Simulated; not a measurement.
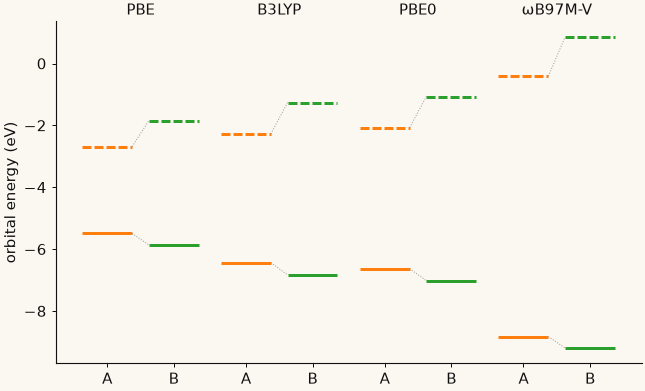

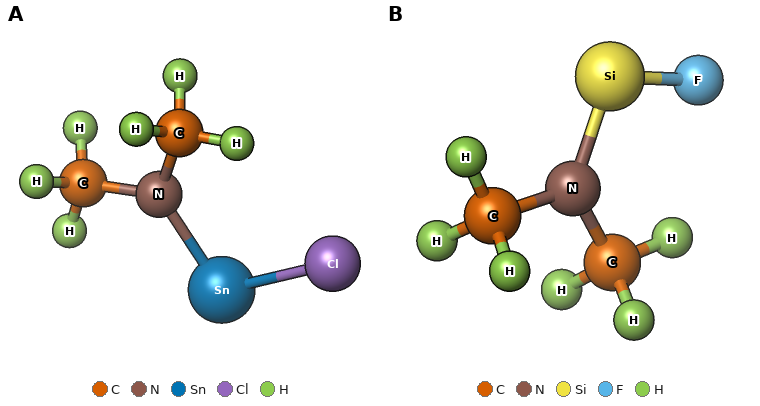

One change: A, C₂H₆ClNSn (SMILES C[N](C)[Sn][Cl]), becomes B, C₂H₆FNSi (SMILES CN(C)[Si]F). SnCl (bound through Sn) on N is replaced by SiF (bound through Si). HOMO (solid) and LUMO (dashed) computed in def2-TZVPP at PBE0-D4/def2-TZVP geometries, both minima by their frequencies, gas phase. Empty levels above zero depend strongly on the basis.

> What does the change do to HOMO and LUMO?

PBE: the HOMO falls by 0.37 eV, the LUMO rises by 0.83 eV, and the separation goes from 2.81 to 4.01 eV. B3LYP: the HOMO falls by 0.40 eV, the LUMO rises by 1.01 eV, and the separation goes from 4.16 to 5.57 eV. PBE0: the HOMO falls by 0.39 eV, the LUMO rises by 1.00 eV, and the separation goes from 4.56 to 5.95 eV. ωB97M-V: the HOMO falls by 0.36 eV, the LUMO rises by 1.27 eV, and the separation goes from 8.42 to 10.05 eV.

> Do the functionals agree on the effect?

They agree on the direction for both levels; the HOMO shift lies between −0.40 and −0.36 eV and the LUMO shift between 0.83 and 1.27 eV, while the separations themselves differ by up to 6.0 eV between functionals.

Known limits of this run: core potentials past krypton; spin-orbit coupling is left out, and with Sn it can shift these values; one conformer of each flexible molecule.
